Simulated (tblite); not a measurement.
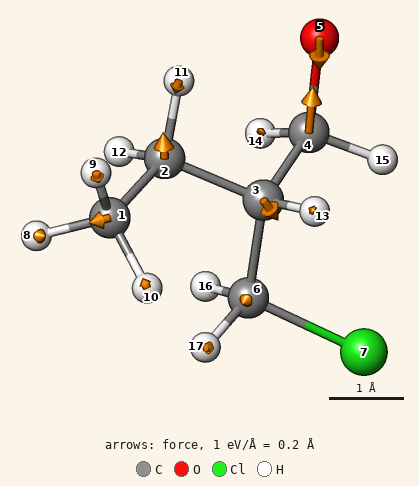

Starting geometry of C$_{5}$H$_{10}$ClO (multiplicity 2) with the computed forces as orange arrows. The picture is a ball-and-stick view, seen from a free direction.

All numbers below come from GFN2-xTB geometry optimisation, gas phase in tblite. 

Is this structure relaxed? If not, where do the atoms go?

Answer. It isn't relaxed: the largest force vector, on C4, is 3.46 eV/Å. The final displacements have little in common with the starting forces (cosine between the two patterns 0.21). H10 moves most after the best rigid fit: 1.04 Å. Largest moves by element: H 1.04 Å, O 0.44 Å, Cl 0.25 Å, C 0.12 Å. Near-neighbour distances that change, for instance: C4–O5 1.402 → 1.302 Å, C2–C3 1.489 → 1.534 Å, C2–H11 1.133 → 1.091 Å, C1–H8 1.120 → 1.087 Å. Bond angles that change, for instance: C3–C4–O5 108.1° → 116.6°, C2–C3–H13 116.4° → 108.8°, H14–C4–H15 108.8° → 102.1°. Among other motions, groups turn about C1–C2 by about 60°. Over 96 geometry steps the energy falls by 0.626 eV. Cost: 0.67 s on 1 thread of Arm Neoverse V1, with other jobs on the host.
